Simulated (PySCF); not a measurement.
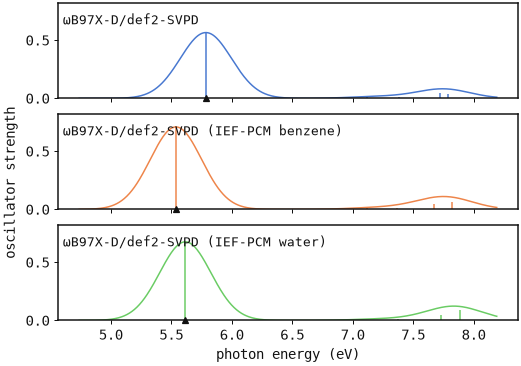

Vertical TDDFT spectra of C₆H₇F₃, SMILES C=CC(=C)CC(F)(F)F at one geometry and several levels (PySCF, at a PBE0-D3(BJ)/def2-SVP geometry (no frequency check)); sticks with Gaussians of 1/e half-width 0.30 eV, the triangle marks S1, which has the same leading orbital pair at all these levels. Only the lowest states were computed, so the high end is incomplete.

**Order the levels by their S1 energy.**

From lowest to highest: ωB97X-D/def2-SVPD (IEF-PCM benzene) 5.54 eV, ωB97X-D/def2-SVPD (IEF-PCM water) 5.62 eV, ωB97X-D/def2-SVPD 5.79 eV; a spread of 0.25 eV.

Caveats, for all or some of the runs: core orbitals are frozen in the response; one conformer of a flexible molecule.

Run times: 3 timed runs behind this (TDDFT wB97X-D/def2-SVPD; inputs of 16 atoms) took 1.9 to 2.9 min of wall time each, on one thread of Intel Xeon at 2.5 GHz. The hosts were shared with other jobs.
